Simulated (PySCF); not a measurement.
The calculation's input:

```
{"job": {"kind": "nmr", "xc": "PBE0", "basis": "pcSseg-1"}, "charge": 0, "multiplicity": 1}
O     -2.516200     0.918975    -0.295414
C     -1.688357     0.113677    -0.603367
N     -0.405547     0.082500    -0.102947
C      0.597893    -0.816974    -0.414583
C      1.674290    -0.449528     0.322856
N      1.373285     0.651387     1.084315
C      0.147809     0.947744     0.819834
H     -1.862535    -0.700595    -1.329789
H      0.446492    -1.611283    -1.115738
H      2.648816    -0.891883     0.366765
H     -0.410522     1.758650     1.242104
```

Launched as:

```sh
OMP_NUM_THREADS=1 python probes_run.py task.json out
```

Geometry: GFN2-xTB.

All numbers below come from PySCF 2.14.0, PBE0/pcSseg-1, SCF density, gas phase, non-relativistic.

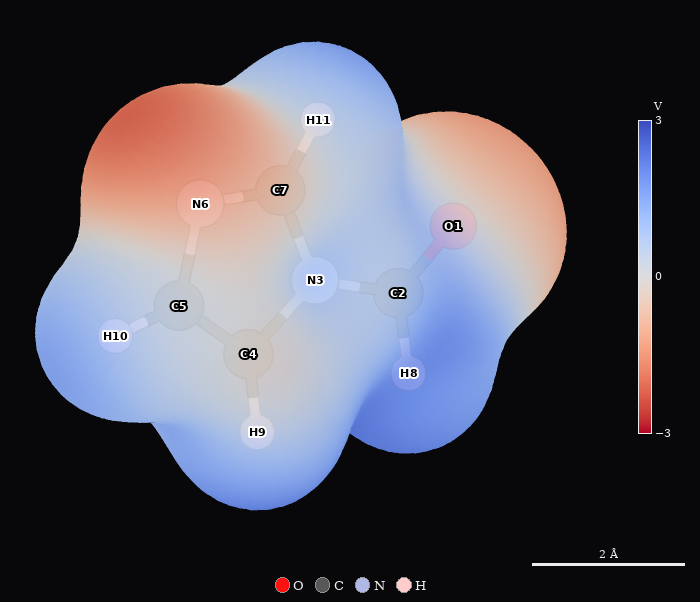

C$_{4}$H$_{4}$N$_{2}$O. The molecular electrostatic potential painted on the density surface at 0.004 e/bohr³, seen at a tilt; the colour scale runs from red (negative) to blue (positive).

Where is the surface potential most negative and most positive?

Answer. The most negative region (about −2.1 V) lies over N6, the most positive (about +2.2 V) over C2, C4, H8 and H9. N6 is a likely acceptor of a hydrogen bond.

How polar is the molecule by this calculation?

Answer. Its dipole moment is 3.15 D.

The PBE0/pcSseg-1 NMR shielding run behind this (11 atoms in its input) needed 15 s (wall time) on one thread of Arm Neoverse V2, with a peak memory of 0.65 GiB. The host was shared with other jobs.
